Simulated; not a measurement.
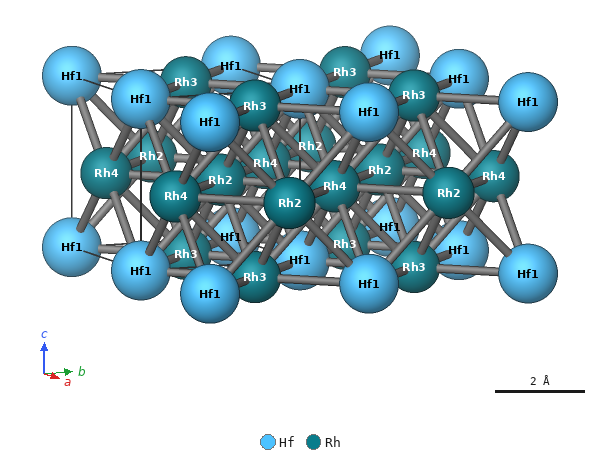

**Figure 1.** The structure (ball-and-stick view of the cell of the calculation, repeated 2 × 2 × 1, seen slightly off an axis; atoms are numbered from 1 in the order of the input). An atom can appear more than once, as a periodic image.

# HfRh3: single-point calculation

HfRh3 (Pm-3m, 4 atoms in the cell), computed with DFT PBE, scalar-relativistic, plane waves, PAW, no spin polarisation.

Figures and captions count atoms from 1; the log counts them from 0 in places.

The input
```yaml
crystal:
  lattice:
    - [3.9110011543, 0.0, 0.0]
    - [0.0, 3.9110011543, 0.0]
    - [0.0, 0.0, 3.9110011543]
  atoms:
    - { symbol: Hf, position: [0.0, 0.0, 0.0] }
    - { symbol: Rh, position: [0.0, 0.5, 0.5] }
    - { symbol: Rh, position: [0.5, 0.5, 0.0] }
    - { symbol: Rh, position: [0.5, 0.0, 0.5] }
basis:
  ecutwfc: 420
  ecutrho_ratio: 4
kpoints:
  mp_grid: { grid: [10, 10, 10] }
hamiltonian:
  xc: pbe
scf:
  occupations: { method: gaussian, width: 0.05 }
output:
  forces: true
  stress: true
  eigenvalues: true
```

Command:
```bash
dft run input.yaml --threads 4 --pin off --max-ram 9216MiB --backend cpu --events-out ev --progress --plain --runs-dir out
```

The program's output
```
Engine: dft, aarch64-unknown-linux-gnu
Pseudopotentials: kind: paw
Pseudopotential: Hf, paw, valence charge 26, recommended cutoff 420 eV (normal), Hf.paw
Pseudopotential: Rh, paw, valence charge 17, recommended cutoff 420 eV (normal), Rh.paw
Functional definition: PBE
  parameter kappa = 0.804
  parameter beta = 0.06672455060314922
  exchange = pbe_x(kappa = kappa, mu = beta*pi^2/3)
  correlation = pbe_c(beta = beta)
Crystal: 4 atoms, lattice volume = 59.822 Å³
Basis set: ecut = 420 eV, 1189 PW (Γ), exchange–correlation on 54×54×54 points (8 copies of the dense FFT grid, shifted against one another)
Bands: 47, of which v1, the nominal top of the filled ones, is band 39 counted from 1 (38 counted from 0)
Symmetry: 48 space group operations
Space group: Pm-3m (ITA 221), of the structure as read, at distance tolerance 3.9e-5 Å
k-points: 56 of 1000
Non-local potential: Hf, projectors of the file, l = 0: 3, l = 1: 2, l = 2: 2, l = 3: 3
Non-local potential: Rh, projectors of the file, l = 0: 3, l = 1: 2, l = 2: 2, l = 3: 1
PAW form: soft (Blöchl's): semilocal exchange-correlation on the pseudo side does not see the compensation charge
PAW one-centre angular grid: Hf, 590 points (default); XC on 64 Gauss nodes
PAW one-centre angular grid: Rh, 590 points (default); XC on 64 Gauss nodes
Initial density: superposition of atomic densities (neutral atoms: chi_scale 0, normalization atom), corrected by the library's trained network
Initial wavefunctions: pseudopotential atomic-orbital guess
Functional: x = pbe(κ = 0.804, μ = 0.2195149727645171), c = pbe(β = 0.06672455060314922)
SCF iter   1: F=—  HF=-34932.902403 eV  |F-HF|=—  |Δ(HF+E_count)|=         —  Δρ=8.95e-3  dr2=9.66e-3  ethr=1.77e-3  ⟨swp⟩=5.2  Hψ=7954  notcnv=0  defer=35
preconditioner: auto → Kerker (q_TF=auto, 2.846 Å⁻¹)  [metal: Δε(μ)=0.034 eV  Ē_g=12.182 eV  σ=0.050 eV  W_gap=0.36  n_scr=26 (ndim 8)  ℏωp=34.3 eV  f_vac=0.000  D(μ)=2.65/eV (n_scr^D=26)]
SCF iter   2: F=—  HF=-34932.904129 eV  |F-HF|=—  |Δ(HF+E_count)|=   1.73e-3  Δρ=4.64e-3  dr2=3.03e-3  ethr=1.25e-5  ⟨swp⟩=2.0  Hψ=3946  notcnv=0  defer=92
SCF iter   3: F=—  HF=-34932.903829 eV  |F-HF|=—  |Δ(HF+E_count)|=   3.00e-4  Δρ=6.44e-4  dr2=2.49e-4  ethr=3.94e-6  ⟨swp⟩=2.8  Hψ=4721  notcnv=0  defer=92
SCF iter   4: F=—  HF=-34932.903570 eV  |F-HF|=—  |Δ(HF+E_count)|=   2.59e-4  Δρ=4.07e-4  dr2=7.57e-5  ethr=3.23e-7  ⟨swp⟩=2.4  Hψ=4226  notcnv=0  defer=92
SCF iter   5: F=—  HF=-34932.903619 eV  |F-HF|=—  |Δ(HF+E_count)|=   4.85e-5  Δρ=1.18e-4  dr2=8.12e-6  ethr=9.82e-8  ⟨swp⟩=2.0  Hψ=4406  notcnv=0  defer=92
SCF iter   6: F=—  HF=-34932.903616 eV  |F-HF|=—  |Δ(HF+E_count)|=   2.52e-6  Δρ=4.45e-5  dr2=8.28e-7  ethr=1.05e-8  ⟨swp⟩=2.0  Hψ=3033  notcnv=0  defer=92
SCF iter   7: F=-34932.903616 eV  HF=-34932.903616 eV  |F-HF|=1.65e-8  |Δ(HF+E_count)|=   7.68e-8  Δρ=7.38e-6  dr2=2.25e-8  ethr=1.30e-10  ⟨swp⟩=7.0  Hψ=11845  notcnv=0
SCF 1 converged in 7 iterations: F = -34932.903616 eV  dr2 = 2.25e-8
  greatest PAW one-centre occupation: 1.000 electrons in one spin orbital (limit 2), on the Rh atom at site 3 (counted from 0), in its partial waves of l = 0
```

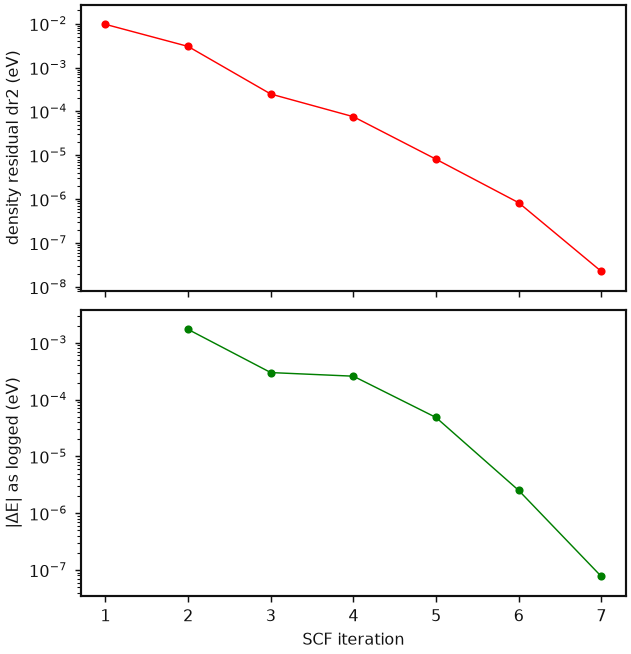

**Figure 2.** Convergence of the self-consistent field: density residual dr2 and size of the energy change against the SCF iteration. The residual falls at every step.

```
SCF converged after 7 iterations
Free energy (F): -34932.903616 eV
Harris-Foulkes:  -34932.903616 eV  (|F-HF|=1.65e-8)
Internal energy: -34932.900148 eV  (E = F + TS)
E sigma→0 (E₀):  -34932.901882 eV
Entropy (-TS):   -0.003468 eV (-0.867 meV/atom)
Fermi energy:    22.529581 eV
--- Per-component energies (eV) ---
  E_band       = -107.157838
  E_kinetic    = 2150.493849
  E_local      = -9386.649878  (includes V_loc(G=0)·N_el)
  E_nonlocal   = -178.869116
  E_hartree    = 3904.262571
  E_xc         = -969.041527
  E_vxc        = -1106.216919  (∫ρ·V_xc dr)
  E_paw        = -17690.235048  (= ΣΔE_a)
  E_vpaw       = 605.569116  (= ΣTr[D̂ρ^β])
  E_aug_tail   = 0.002812  (compensation charges beyond the density's cutoff)
  E_ewald      = -12762.863811
  E_smearing   = -0.003468  (= −TS)
  E_closure    = 0.000000  (closes the sum)
  Σ components = -34932.903616   (vs F -34932.903616, Δ=0.00e0)
--- Forces (eV/Å), atoms counted from 1 ---
  atom   1  Hf     0.00000000     0.00000000     0.00000000
  atom   2  Rh     0.00000000     0.00000000    -0.00000000
  atom   3  Rh     0.00000000    -0.00000000     0.00000000
  atom   4  Rh     0.00000000    -0.00000000    -0.00000000
  max |Σ_I F_I| component: 1.03e-28 eV/Å
--- Stress (GPa, compression-positive) ---
        6.172968      -0.000000       0.000000
        0.000000       6.172968       0.000000
        0.000000       0.000000       6.172968
  P = ⅓ Tr σ = 6.1730 GPa (61.730 kbar)
--- Band table (eV; the first three rows and the last of 56) ---
  k-point 0: bands = ["-55.6539", "-55.5742", "-55.5742", "-38.8666", "-23.7085", "-23.7085", "-23.7085", "-23.4979", "-23.4979", "-23.4979", "-23.3205", "-23.3205", "-23.3205", "-7.5612", "-7.5612", "-7.5612", "11.1976", "11.1976", "11.1976", "11.2024", "11.2024", "11.2024", "11.2067", "15.0358", "17.0974", "17.0974", "17.2600", "17.6444", "17.6444", "17.6444", "20.5041", "20.5041", "20.5041", "22.3307", "22.3307", "23.2186", "23.7112", "23.7112", "23.7112", "26.3005", "26.3005", "26.3005", "26.8041", "26.8041", "28.6147", "28.6147", "28.6147"]
  k-point 1: bands = ["-55.6521", "-55.5760", "-55.5742", "-38.8666", "-23.7031", "-23.7031", "-23.6997", "-23.4995", "-23.4995", "-23.4985", "-23.3297", "-23.3243", "-23.3243", "-7.5694", "-7.5627", "-7.5627", "11.1966", "11.1973", "11.1973", "11.2007", "11.2023", "11.2023", "11.2061", "15.1760", "17.1818", "17.1989", "17.3401", "17.6990", "17.7323", "17.7323", "20.4223", "20.5590", "20.5590", "22.2369", "22.3452", "23.1211", "23.3394", "23.3394", "23.7115", "25.5210", "26.2545", "26.2545", "26.6927", "27.0448", "28.5864", "28.8509", "28.8509"]
  k-point 2: bands = ["-55.6472", "-55.5809", "-55.5742", "-38.8667", "-23.6879", "-23.6879", "-23.6744", "-23.5046", "-23.5046", "-23.4999", "-23.3564", "-23.3345", "-23.3345", "-7.5907", "-7.5668", "-7.5668", "11.1939", "11.1963", "11.1963", "11.1966", "11.2023", "11.2023", "11.2044", "15.5819", "17.3991", "17.4889", "17.5769", "17.8585", "17.9925", "17.9925", "20.1921", "20.7076", "20.7076", "21.9740", "22.3734", "22.5378", "22.5378", "22.8420", "23.7123", "24.2339", "25.8883", "25.8883", "26.4075", "26.9427", "28.5173", "29.6151", "29.6151"]
  k-point 55: bands = ["-55.6003", "-55.6003", "-55.6003", "-38.8646", "-23.7880", "-23.7028", "-23.7028", "-23.7028", "-23.3680", "-23.3680", "-23.3680", "-23.3106", "-23.3106", "-7.5948", "-7.5948", "-7.5948", "11.1970", "11.1970", "11.1970", "11.2019", "11.2019", "11.2019", "11.2027", "17.1854", "17.3630", "17.3630", "17.3630", "19.8848", "19.8848", "19.8848", "20.5519", "20.5519", "20.5519", "20.9284", "20.9284", "23.3024", "23.3024", "23.3024", "23.5062", "24.0135", "24.0135", "24.0135", "26.1563", "26.1563", "26.1563", "27.8497", "27.8497"]
```

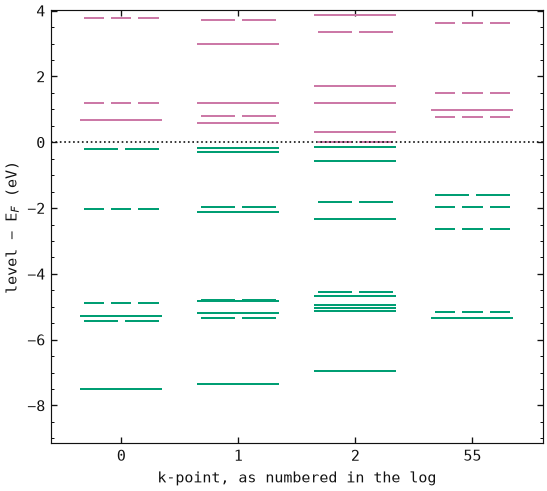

**Figure 3.** Kohn–Sham levels near the Fermi level (dotted) at the few k-points that the log prints; levels within 0.02 eV of each other stand side by side. The system is metallic on the full mesh.

Summary

```tsv
quantity	value
outcome	converged
space group (tolerance 0.01 Å)	Pm-3m (221)
electrons treated	77
free energy	−34932.9036 eV
Fermi energy	22.530 eV
gap on the k-point mesh	none (metallic)
pressure	6.17 GPa
largest force (length of the vector)	under 0.001 eV/Å
hardware	4 threads of Arm Neoverse V1, 24 GiB of memory available, shared host
wall time	2.4 s (CPU time 8.7 s)
peak memory	0.45 GiB
```

Notes

Spin–orbit coupling is left out, which matters for Hf. The cell is under a pressure of 6.2 GPa at this level, so it is not at its equilibrium volume.
